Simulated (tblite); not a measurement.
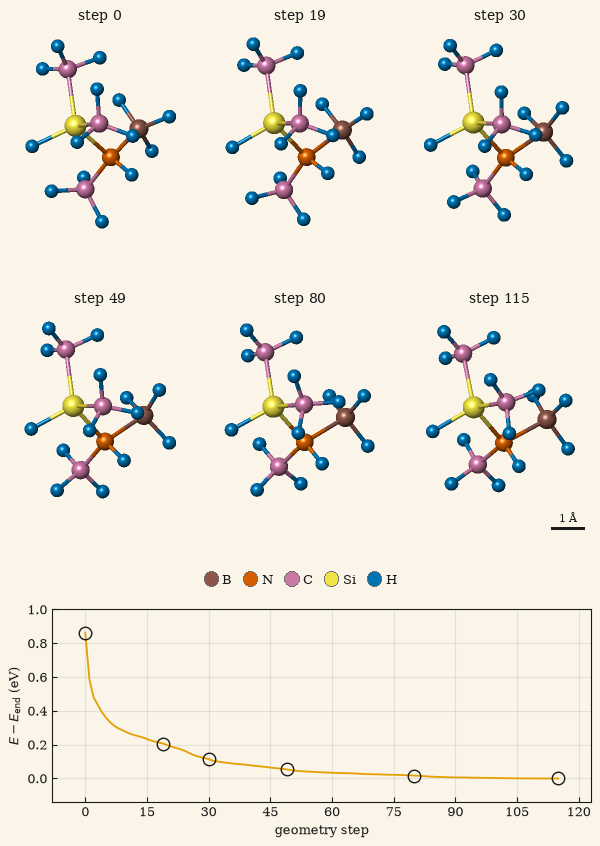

Frames of a relaxation of C₃H₁₄BNSi, marked on the history of the run. Style: ball-and-stick. Shown from a free direction.

Computed with tblite, GFN2-xTB geometry optimisation, gas phase. 

### What happens along the run?

The energy falls by 0.863 eV in 115 geometry steps. An H atom moves most after the best rigid fit: 1.03 Å. Largest moves by element: H 1.03 Å, B 0.42 Å, C 0.40 Å, N 0.24 Å, Si 0.13 Å. Among the contacts that change: B–N 1.509 → 1.665 Å, C–H 1.127 → 1.086 Å, C–Si 1.859 → 1.891 Å, H–N 1.045 → 1.014 Å. Bond angles that change, for instance: B–N–H 107.7° → 100.1°, H–B–H 106.1° → 112.6°, N–B–H 112.7° → 106.7°. Among other motions, groups turn about C–Si by about 45°, C–N by about 45°, B–N by about 30°. Cost: 1.3 s on 1 thread of Arm Neoverse N1, with other jobs on the host. From step 0 to 19: an H atom moves most (0.33 Å), energy −0.657 eV. From step 19 to 30: an H atom moves most (0.43 Å), energy −0.092 eV. From step 30 to 49: an H atom moves most (0.35 Å), energy −0.061 eV. From step 49 to 80: an H atom moves most (0.35 Å), energy −0.036 eV. From step 80 to 115: H atoms move most (0.36 Å), energy −0.017 eV.
